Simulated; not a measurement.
## The perfect Au wire along [110], 8 atoms a period

Aim: is the Au wire along [110], 8 atoms a period a metal or a semiconductor?

Calculated with an electronic-structure code; DFT PBE, plane waves, PAW; relaxation of a wire's period; PAW set soft_1, in the first sound run; inputs show where later runs differ.

### Step 1. The structure

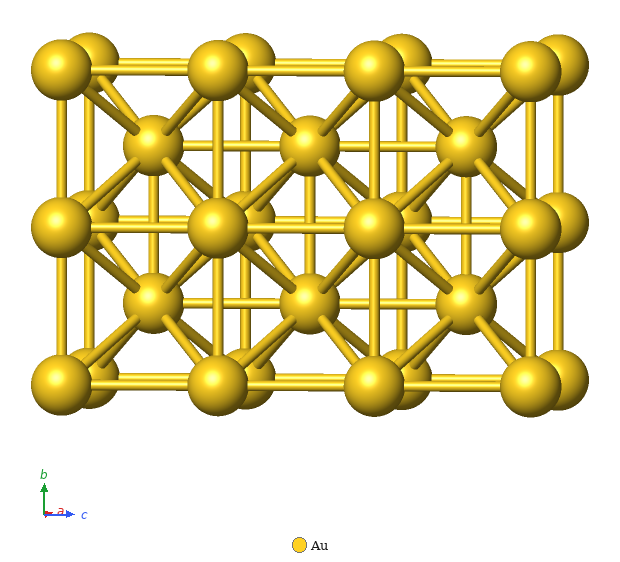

The starting structure, seen from the side, with the c axis across the page (gold yellow). 1×1×3 cells are drawn. Some periodic images of atoms are drawn too.

The cell holds 8 atoms: 8 Au. Its edges and angles: a = 10.960 Å, b = 12.683 Å, c = 2.942 Å, α = 90.0°, β = 90.0°, γ = 90.0°. Vacuum lies along a and b. The structure's axis is c.

### Step 2. Relaxation of atoms and period

Band widths follow the bond lengths, so the wire is relaxed first. The atoms and the third cell vector are free; the box across stays fixed as vacuum. A Fermi-Dirac smearing is set since the result may be a metal. The pressure printed is a third of the stress's trace over the whole box, vacuum included; only the stress along the axis is relaxed.

File input.yaml:

```yaml
crystal:
  lattice:
    - [10.96, 0.0, 0.0]
    - [0.0, 12.683, 0.0]
    - [0.0, 0.0, 2.9415642097]
  atoms:
    - { symbol: Au, position: [0.310218978, 0.731934749, 0.0] }
    - { symbol: Au, position: [0.310218978, 0.500005063, 0.0] }
    - { symbol: Au, position: [0.689781022, 0.731934749, 0.0] }
    - { symbol: Au, position: [0.689781022, 0.500005063, 0.0] }
    - { symbol: Au, position: [0.5, 0.38404022, 0.5] }
    - { symbol: Au, position: [0.5, 0.615969906, 0.5] }
    - { symbol: Au, position: [0.310218978, 0.268075376, 0.0] }
    - { symbol: Au, position: [0.689781022, 0.268075376, 0.0] }
kpoints:
  mp_grid: { grid: [1, 1, 28] }
scf:
  occupations: { method: fermi_dirac, width: 0.05 }
hamiltonian:
  xc: pbe
  pseudopotentials: { kind: paw, paw: { folder: soft_1 } }
relax:
  cell: { fix: [a, b, alpha, beta, gamma] }
  max_steps: 45
  f_tol: 0.03
```

On the command line:

```
dft run input.yaml --threads 4 --pin off --max-ram 16384MiB --backend cpu --events-out ev --progress --plain --runs-dir out
```

Numbers of over 12 decimals in the logs are rounded to 6 here.

Output:

```text
Engine: dft, aarch64-unknown-linux-gnu
Pseudopotentials: kind: paw
Pseudopotential: Au, paw, valence charge 19, recommended cutoff 420 eV (normal), soft_1/Au.paw
Functional definition: PBE
  parameter kappa = 0.804
  parameter beta = 0.066725
  exchange = pbe_x(kappa = kappa, mu = beta*pi^2/3)
  correlation = pbe_c(beta = beta)
Crystal: 8 atoms, lattice volume = 408.894 Å³
Basis set: ecut = 420 eV, 7967 PW (Γ), exchange–correlation on 150×180×40 points (8 copies of the dense FFT grid, shifted against one another)
Bands: 92, of which v1, the nominal top of the filled ones, is band 76 counted from 1 (75 counted from 0)
Symmetry: 8 space group operations
Space group: Pmmm (ITA 47), of the structure as read, at distance tolerance 7.4e-5 Å
k-points: 15 of 28
Non-local potential: Au, projectors of the file, l = 0: 3, l = 1: 2, l = 2: 2, l = 3: 1
PAW form: soft (Blöchl's): semilocal exchange-correlation on the pseudo side does not see the compensation charge
PAW one-centre angular grid: Au, 590 points (default); XC on 64 Gauss nodes
Initial density: superposition of atomic densities (neutral atoms: chi_scale 0, normalization atom)
Initial wavefunctions: pseudopotential atomic-orbital guess
Functional: x = pbe(κ = 0.804, μ = 0.219515), c = pbe(β = 0.066725)
SCF iter   1: F=—  HF=-105206.065424 eV  |F-HF|=—  |Δ(HF+E_count)|=         —  Δρ=3.22e-2  dr2=5.32e0  ethr=3.10e-3  ⟨swp⟩=6.1  Hψ=5315  notcnv=0  defer=12
preconditioner: auto → LDOS  [metal: Δε(μ)=0.082 eV  Ē_g=7.018 eV  σ=0.050 eV  W_gap=0.37  n_scr=78 (ndim 8)  ℏωp=17.2 eV  f_vac=0.526  D(μ)=3.96/eV (n_scr^D=20)  β→1.0]
SCF iter   2: F=—  HF=-105206.259745 eV  |F-HF|=—  |Δ(HF+E_count)|=   1.94e-1  Δρ=3.42e-2  dr2=5.37e0  ethr=3.10e-3  ⟨swp⟩=2.9  Hψ=2786  notcnv=0  defer=127
SCF iter   3: F=—  HF=-105204.647256 eV  |F-HF|=—  |Δ(HF+E_count)|=    1.61e0  Δρ=2.84e-3  dr2=3.48e-2  ethr=3.10e-3  ⟨swp⟩=2.1  Hψ=2317  notcnv=0  defer=126
SCF iter   4: F=—  HF=-105204.644552 eV  |F-HF|=—  |Δ(HF+E_count)|=   2.70e-3  Δρ=1.37e-3  dr2=2.57e-2  ethr=2.29e-5  ⟨swp⟩=2.4  Hψ=2724  notcnv=0  defer=121
SCF iter   5: F=—  HF=-105204.640423 eV  |F-HF|=—  |Δ(HF+E_count)|=   4.13e-3  Δρ=4.82e-4  dr2=1.02e-3  ethr=1.69e-5  ⟨swp⟩=2.0  Hψ=1985  notcnv=0  defer=121
SCF iter   6: F=—  HF=-105204.640741 eV  |F-HF|=—  |Δ(HF+E_count)|=   3.19e-4  Δρ=1.47e-4  dr2=1.79e-4  ethr=6.69e-7  ⟨swp⟩=2.0  Hψ=2043  notcnv=0  defer=121
SCF iter   7: F=—  HF=-105204.640746 eV  |F-HF|=—  |Δ(HF+E_count)|=   4.82e-6  Δρ=6.32e-5  dr2=2.62e-5  ethr=1.18e-7  ⟨swp⟩=2.1  Hψ=1922  notcnv=0  defer=121
SCF iter   8: F=—  HF=-105204.640351 eV  |F-HF|=—  |Δ(HF+E_count)|=   3.95e-4  Δρ=2.11e-5  dr2=1.64e-6  ethr=1.73e-8  ⟨swp⟩=2.0  Hψ=1958  notcnv=0  defer=121
SCF iter   9: F=—  HF=-105204.640351 eV  |F-HF|=—  |Δ(HF+E_count)|=   6.06e-7  Δρ=5.33e-6  dr2=1.94e-7  ethr=1.08e-9  ⟨swp⟩=2.3  Hψ=1933  notcnv=0  defer=121
SCF iter  10: F=-105204.640351 eV  HF=-105204.640351 eV  |F-HF|=1.38e-8  |Δ(HF+E_count)|=   4.29e-9  Δρ=2.23e-6  dr2=3.57e-8  ethr=6.58e-11  ⟨swp⟩=4.9  Hψ=4677  notcnv=0
SCF 1 converged in 10 iterations: F = -105204.640351 eV  dr2 = 3.57e-8
  greatest PAW one-centre occupation: 1.000 electrons in one spin orbital (limit 2), on the Au atom at site 5 (counted from 0), in its partial waves of l = 0
relax step   1: F+E_penalty+E_count = -105204.64035139 eV  Δ(F+E_penalty+E_count) = +0.000e0 eV  max|allowed force component| = 6.738e-1 eV/Å  Δτ_max = 0.0000 Å  P = -3.091 GPa  Ω = 408.894 Å³  fix = [a, b, alpha, beta, gamma]  reactions: a -1.636, b -2.613 GPa  (10 SCF iters, dr2 threshold 1.00e-7 eV, accepted)
Crystal: 8 atoms, lattice volume = 388.784 Å³
Basis set: ecut = 420 eV, 7651 PW (Γ), exchange–correlation on 150×180×40 points (8 copies of the dense FFT grid, shifted against one another)
Initial density: handed on by an earlier stage of this run
Initial wavefunctions: those handed on with the density
iter 1 solved again at ethr=1.35e-4 eV; its pass at ethr=3.10e-3 eV (dr2=2.05e-1 eV) is discarded
SCF iter   1: F=—  HF=-105205.298115 eV  |F-HF|=—  |Δ(HF+E_count)|=         —  Δρ=6.67e-3  dr2=2.06e-1  ethr=1.35e-4  ⟨swp⟩=3.3  Hψ=7140  notcnv=0
preconditioner: auto → LDOS  [metal: Δε(μ)=0.086 eV  Ē_g=7.879 eV  σ=0.050 eV  W_gap=0.39  n_scr=70 (ndim 8)  ℏωp=17.7 eV  f_vac=0.538  D(μ)=3.00/eV (n_scr^D=16)  β→1.0]
SCF iter   2: F=—  HF=-105205.311105 eV  |F-HF|=—  |Δ(HF+E_count)|=   1.30e-2  Δρ=6.54e-3  dr2=2.48e-1  ethr=1.35e-4  ⟨swp⟩=3.4  Hψ=3060  notcnv=0
SCF iter   3: F=—  HF=-105205.250175 eV  |F-HF|=—  |Δ(HF+E_count)|=   6.09e-2  Δρ=6.37e-4  dr2=1.35e-3  ethr=1.35e-4  ⟨swp⟩=2.5  Hψ=2288  notcnv=0  defer=60
SCF iter   4: F=—  HF=-105205.250229 eV  |F-HF|=—  |Δ(HF+E_count)|=   5.39e-5  Δρ=3.20e-4  dr2=5.42e-4  ethr=8.90e-7  ⟨swp⟩=2.7  Hψ=2790  notcnv=0  defer=85
SCF iter   5: F=—  HF=-105205.249796 eV  |F-HF|=—  |Δ(HF+E_count)|=   4.33e-4  Δρ=8.41e-5  dr2=4.28e-5  ethr=3.57e-7  ⟨swp⟩=2.2  Hψ=2309  notcnv=0  defer=85
SCF iter   6: F=—  HF=-105205.249800 eV  |F-HF|=—  |Δ(HF+E_count)|=   4.05e-6  Δρ=3.25e-5  dr2=8.52e-6  ethr=2.81e-8  ⟨swp⟩=2.3  Hψ=1952  notcnv=0  defer=85
SCF iter   7: F=—  HF=-105205.249800 eV  |F-HF|=—  |Δ(HF+E_count)|=  8.29e-10  Δρ=1.26e-5  dr2=9.59e-7  ethr=5.61e-9  ⟨swp⟩=2.0  Hψ=1949  notcnv=0  defer=85
SCF iter   8: F=-105205.249800 eV  HF=-105205.249800 eV  |F-HF|=1.72e-8  |Δ(HF+E_count)|=   3.35e-8  Δρ=4.35e-6  dr2=6.96e-8  ethr=5.26e-10  ⟨swp⟩=5.0  Hψ=4816  notcnv=0
SCF 2 converged in 8 iterations: F = -105205.249800 eV  dr2 = 6.96e-8
relax step   2: F+E_penalty+E_count = -105205.24979975 eV  Δ(F+E_penalty+E_count) = -6.094e-1 eV  max|allowed force component| = 3.901e-1 eV/Å  Δτ_max = 0.1361 Å  P = +0.589 GPa  Ω = 388.784 Å³  energy of the carried Pulay correction = +2.426e-3 eV  fix = [a, b, alpha, beta, gamma]  reactions: a +1.614, b +0.622 GPa  (8 SCF iters, dr2 threshold 8.00e-7 eV, accepted)
Crystal: 8 atoms, lattice volume = 381.079 Å³
Basis set: ecut = 420 eV, 7491 PW (Γ), exchange–correlation on 150×180×40 points (8 copies of the dense FFT grid, shifted against one another)
iter 1 solved again at ethr=1.46e-4 eV; its pass at ethr=3.10e-3 eV (dr2=2.22e-1 eV) is discarded
SCF iter   1: F=—  HF=-105205.496903 eV  |F-HF|=—  |Δ(HF+E_count)|=         —  Δρ=7.60e-3  dr2=2.24e-1  ethr=1.46e-4  ⟨swp⟩=3.6  Hψ=6967  notcnv=0
preconditioner: auto → LDOS  [metal: Δε(μ)=0.067 eV  Ē_g=7.962 eV  σ=0.050 eV  W_gap=0.31  n_scr=62 (ndim 8)  ℏωp=17.8 eV  f_vac=0.528  D(μ)=2.88/eV (n_scr^D=16)  β→1.0]
SCF iter   2: F=—  HF=-105205.520691 eV  |F-HF|=—  |Δ(HF+E_count)|=   2.38e-2  Δρ=5.84e-3  dr2=3.41e-1  ethr=1.46e-4  ⟨swp⟩=3.4  Hψ=2833  notcnv=0
SCF iter   3: F=—  HF=-105205.436312 eV  |F-HF|=—  |Δ(HF+E_count)|=   8.44e-2  Δρ=1.09e-3  dr2=8.26e-3  ethr=1.46e-4  ⟨swp⟩=2.5  Hψ=2352  notcnv=0  defer=120
SCF iter   4: F=—  HF=-105205.434757 eV  |F-HF|=—  |Δ(HF+E_count)|=   1.56e-3  Δρ=4.13e-4  dr2=1.26e-3  ethr=5.43e-6  ⟨swp⟩=2.9  Hψ=2338  notcnv=0  defer=130
SCF iter   5: F=—  HF=-105205.434554 eV  |F-HF|=—  |Δ(HF+E_count)|=   2.03e-4  Δρ=1.15e-4  dr2=1.05e-4  ethr=8.26e-7  ⟨swp⟩=2.0  Hψ=1905  notcnv=0  defer=130
SCF iter   6: F=—  HF=-105205.434184 eV  |F-HF|=—  |Δ(HF+E_count)|=   3.70e-4  Δρ=3.62e-5  dr2=6.24e-6  ethr=6.94e-8  ⟨swp⟩=2.0  Hψ=1902  notcnv=0  defer=130
SCF iter   7: F=—  HF=-105205.434187 eV  |F-HF|=—  |Δ(HF+E_count)|=   3.20e-6  Δρ=1.39e-5  dr2=1.14e-6  ethr=5.26e-10  ⟨swp⟩=5.0  Hψ=5067  notcnv=0
SCF iter   8: F=-105205.434188 eV  HF=-105205.434188 eV  |F-HF|=6.78e-9  |Δ(HF+E_count)|=   3.59e-7  Δρ=3.83e-6  dr2=8.69e-8  ethr=5.26e-10  ⟨swp⟩=4.0  Hψ=4390  notcnv=0
SCF 3 converged in 8 iterations: F = -105205.434188 eV  dr2 = 8.69e-8
relax step   3: F+E_penalty+E_count = -105205.43418751 eV  Δ(F+E_penalty+E_count) = -1.844e-1 eV  max|allowed force component| = 9.096e-2 eV/Å  Δτ_max = 0.1776 Å  P = +0.158 GPa  Ω = 381.079 Å³  energy of the carried Pulay correction = +3.412e-3 eV  fix = [a, b, alpha, beta, gamma]  reactions: a +0.259, b -0.149 GPa  (8 SCF iters, dr2 threshold 8.00e-7 eV, accepted)
[...]
relax step   4: F+E_penalty+E_count = -105205.47719618 eV  Δ(F+E_penalty+E_count) = -4.301e-2 eV  max|allowed force component| = 9.339e-2 eV/Å  Δτ_max = 0.1320 Å  P = -0.061 GPa  Ω = 381.515 Å³  energy of the carried Pulay correction = +3.356e-3 eV  fix = [a, b, alpha, beta, gamma]  reactions: a -0.106, b -0.113 GPa  (8 SCF iters, dr2 threshold 5.17e-7 eV, accepted)
[...]
relax step   5: F+E_penalty+E_count = -105205.49894452 eV  Δ(F+E_penalty+E_count) = -2.175e-2 eV  max|allowed force component| = 4.349e-2 eV/Å  Δτ_max = 0.1171 Å  P = +0.035 GPa  Ω = 381.779 Å³  energy of the carried Pulay correction = +3.321e-3 eV  fix = [a, b, alpha, beta, gamma]  reactions: a +0.014, b +0.026 GPa  (7 SCF iters, dr2 threshold 5.45e-7 eV, accepted)
[...]
relax step   6: F+E_penalty+E_count = -105205.49838817 eV  Δ(F+E_penalty+E_count) = +5.564e-4 eV  max|allowed force component| = 1.371e-1 eV/Å  Δτ_max = 0.1853 Å  P = -0.549 GPa  Ω = 381.915 Å³  energy of the carried Pulay correction = +3.304e-3 eV  fix = [a, b, alpha, beta, gamma]  (8 SCF iters, dr2 threshold 1.18e-7 eV, rejected (line search))
[...]
relax step   7: F+E_penalty+E_count = -105205.50894974 eV  Δ(F+E_penalty+E_count) = -1.001e-2 eV  max|allowed force component| = 1.609e-2 eV/Å  Δτ_max = 0.0927 Å  P = -0.042 GPa  Ω = 381.758 Å³  energy of the carried Pulay correction = +3.324e-3 eV  fix = [a, b, alpha, beta, gamma]  reactions: a -0.099, b -0.049 GPa  (12 SCF iters, accepted)
[...]
relax step   8: F+E_penalty+E_count = -105205.51046205 eV  Δ(F+E_penalty+E_count) = -1.512e-3 eV  max|allowed force component| = 1.785e-2 eV/Å  Δτ_max = 0.0638 Å  P = -0.105 GPa  Ω = 381.895 Å³  energy of the carried Pulay correction = +3.306e-3 eV  fix = [a, b, alpha, beta, gamma]  reactions: a -0.171, b -0.105 GPa  (11 SCF iters, accepted)
Initial wavefunctions: pseudopotential atomic-orbital guess (no wavefunctions were taken with the density)
iter 1 solved again at ethr=3.64e-7 eV; its pass at ethr=3.10e-3 eV (dr2=5.53e-4 eV) is discarded
SCF iter   1: F=—  HF=-105205.507467 eV  |F-HF|=—  |Δ(HF+E_count)|=         —  Δρ=1.17e-4  dr2=8.10e-6  ethr=3.64e-7  ⟨swp⟩=3.9  Hψ=9583  notcnv=0
preconditioner: auto → LDOS  [metal: Δε(μ)=0.013 eV  Ē_g=7.939 eV  σ=0.050 eV  W_gap=0.06  n_scr=62 (ndim 8)  ℏωp=17.8 eV  f_vac=0.527  D(μ)=3.36/eV (n_scr^D=20)  β→1.0]
SCF iter   2: F=—  HF=-105205.507118 eV  |F-HF|=—  |Δ(HF+E_count)|=   3.49e-4  Δρ=2.73e-5  dr2=1.83e-6  ethr=5.33e-9  ⟨swp⟩=2.3  Hψ=2537  notcnv=0
SCF iter   3: F=—  HF=-105205.507117 eV  |F-HF|=—  |Δ(HF+E_count)|=   4.32e-7  Δρ=1.49e-5  dr2=8.85e-7  ethr=1.20e-9  ⟨swp⟩=2.0  Hψ=2522  notcnv=0
SCF iter   4: F=—  HF=-105205.507117 eV  |F-HF|=—  |Δ(HF+E_count)|=   2.35e-7  Δρ=3.88e-6  dr2=5.63e-8  ethr=5.82e-10  ⟨swp⟩=2.0  Hψ=2000  notcnv=0
SCF iter   5: F=—  HF=-105205.507117 eV  |F-HF|=—  |Δ(HF+E_count)|=   1.58e-8  Δρ=1.07e-6  dr2=1.03e-8  ethr=3.70e-11  ⟨swp⟩=2.8  Hψ=2941  notcnv=0
SCF iter   6: F=—  HF=-105205.507117 eV  |F-HF|=—  |Δ(HF+E_count)|=   2.30e-9  Δρ=2.54e-7  dr2=2.37e-10  ethr=6.79e-12  ⟨swp⟩=2.0  Hψ=2026  notcnv=0
SCF iter   7: F=-105205.507117 eV  HF=-105205.507117 eV  |F-HF|=2.91e-11  |Δ(HF+E_count)|=  4.37e-11  Δρ=4.76e-8  dr2=1.01e-11  ethr=1.00e-12  ⟨swp⟩=5.0  Hψ=5048  notcnv=0
SCF 9 converged in 7 iterations: F = -105205.507117 eV  dr2 = 1.01e-11
relax step   9: F+E_penalty+E_count = -105205.50711690 eV  Δ(F+E_penalty+E_count) = +3.345e-3 eV  max|allowed force component| = 1.763e-2 eV/Å  Δτ_max = 0.0000 Å  P = -0.106 GPa  Ω = 381.895 Å³  fix = [a, b, alpha, beta, gamma]  reactions: a -0.171, b -0.105 GPa  stress off target by 4.15e-2 GPa on what of the cell is left free  SCF on the basis re-selected at this cell (its energy is not comparable with the rows above)  (7 SCF iters)
basis re-selected at this cell: Δ(F+E_penalty+E_count) = +3.345e-3 eV, ΔP = -0.001 GPa vs the last step (what re-selecting the basis moved, of the pressure what is left beyond the Pulay correction that the steps carried, after the strain that the cell walked since its last selection, with what the two solves' SCF thresholds leave and, on support functions, any second-order correction that the steps lacked; it is no m [...]
SCF converged after 7 iterations
Free energy (F): -105205.507117 eV
Harris-Foulkes:  -105205.507117 eV  (|F-HF|=2.91e-11)
Internal energy: -105205.480012 eV  (E = F + TS)
E sigma→0 (E₀):  -105205.493564 eV
Entropy (-TS):   -0.027105 eV (-3.388 meV/atom)
Fermi energy:    4.052977 eV
--- Per-component energies (eV) ---
  E_band       = -4072.895525
  E_kinetic    = 4623.766711
  E_local      = -63421.691372  (includes V_loc(G=0)·N_el)
  E_nonlocal   = 785.900228
  E_hartree    = 29598.580758
  E_xc         = -1714.698968
  E_vxc        = -2080.297616  (∫ρ·V_xc dr)
  E_paw        = -77856.890438  (= ΣΔE_a)
  E_vpaw       = -3177.748079  (= ΣTr[D̂ρ^β])
  E_aug_tail   = 0.012898  (compensation charges beyond the density's cutoff)
  E_ewald      = 2779.540172
  E_smearing   = -0.027105  (= −TS)
  E_closure    = -0.000000  (closes the sum)
  Σ components = -105205.507117   (vs F -105205.507117, Δ=0.00e0)
--- Forces (eV/Å), atoms counted from 1 ---
  atom   1  Au     0.01762725    -0.01355185     0.00000000
  atom   2  Au    -0.00190770    -0.00000000    -0.00000000
  atom   3  Au    -0.01762725    -0.01355185    -0.00000000
  atom   4  Au     0.00190770     0.00000000     0.00000000
  atom   5  Au     0.00000000    -0.00084794    -0.00000000
  atom   6  Au    -0.00000000     0.00084794     0.00000000
  atom   7  Au     0.01762725     0.01355185     0.00000000
  atom   8  Au    -0.01762725     0.01355185    -0.00000000
  max |Σ_I F_I| component: 6.94e-18 eV/Å
--- Stress (GPa, compression-positive) ---
       -0.171477      -0.000000      -0.000000
       -0.000000      -0.105226       0.000000
       -0.000000       0.000000      -0.041477
  P = ⅓ Tr σ = -0.1061 GPa (-1.061 kbar)
--- Relaxed structure (8 steps of the walk, 7 accepted, 1 SCFs on fresh bases) ---
  F+E_penalty+E_count = -105205.50711690 eV   max|allowed force component| = 1.763e-2 eV/Å   (the final SCF, on the basis selected at the relaxed cell)
  cell:  # Å, volume = 381.8949 Å³
    - [10.96, 0, 0]
    - [0, 12.683, 0]
    - [0, 0, 2.747333]
  atoms:
    - { symbol: Au, position: [0.279190, 0.709177, -5.445820738708814e-18] }
    - { symbol: Au, position: [0.350004, 0.5, 0] }
    - { symbol: Au, position: [0.720810, 0.709177, -5.4458207387088114e-18] }
    - { symbol: Au, position: [0.649996, 0.5, 0] }
    - { symbol: Au, position: [0.5, 0.339575, 0.500000] }
    - { symbol: Au, position: [0.5, 0.660425, 0.500000] }
    - { symbol: Au, position: [0.279190, 0.290823, 5.4458207387088114e-18] }
    - { symbol: Au, position: [0.720810, 0.290823, 5.4458207387088145e-18] }
```

Run time: 81 s. Hardware: 4 threads of Arm Neoverse V1, shared host; peak memory 1.2 GiB.

(Part 1 of 2 ends here.)

[Logs are printed without paths, hosts, clocks, repeated set-up lines and the standing remarks that a program may print on its own settings, such as how far it seeks lower states.]

[Hosts, paths, dates, database ids (printed as entryN), source tags and the programs' standing remarks are cut or masked in the printed files.]
